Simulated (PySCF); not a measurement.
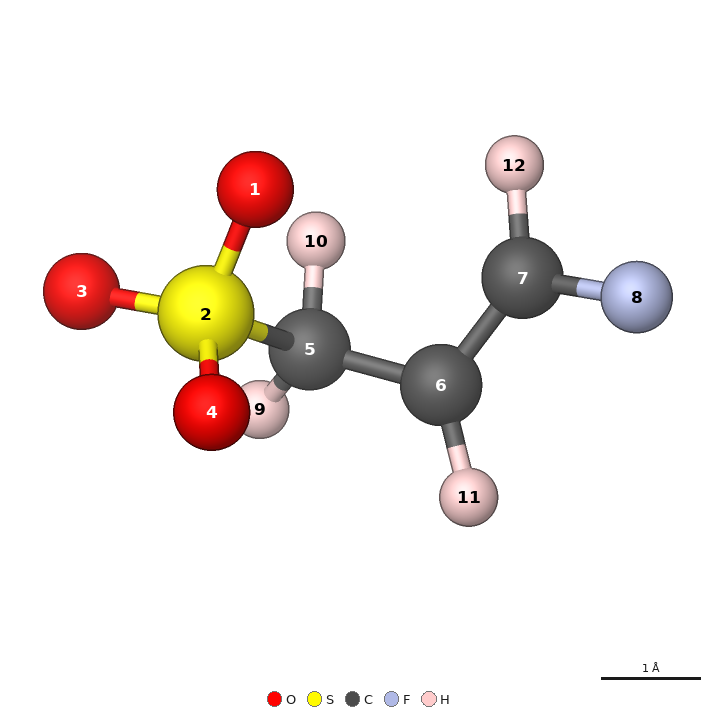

Numbered structure. The species has charge −1 and is a spin singlet. Geometry: a distorted geometry made from a computed GFN2-xTB structure, not a minimum.

Question: Describe the coordination of atom 2.

Answer: S2 has 4 neighbours (O1 at 1.42, O3 at 1.43, O4 at 1.45, C5 at 1.82 Å); the arrangement is tetrahedral.

Question: What is the geometry at C7?

Answer: C7 has 3 neighbours (C6 at 1.38, F8 at 1.35, H12 at 1.18 Å); the arrangement is trigonal planar.

Question: Describe the coordination of atom 6.

Answer: C6 has 3 neighbours (C5 at 1.44, C7 at 1.38, H11 at 1.17 Å); the arrangement is trigonal planar.

Question: What is the dihedral angle O4–S2–C5–C6?

Answer: 48° in size, that is gauche.

The PBE0/pcSseg-1 NMR shielding run behind this (12 atoms in its input) took 65 s on one thread of Intel Xeon at 2.5 GHz, with a peak memory of 0.73 GiB. The host was shared with other jobs, which can slow a run.
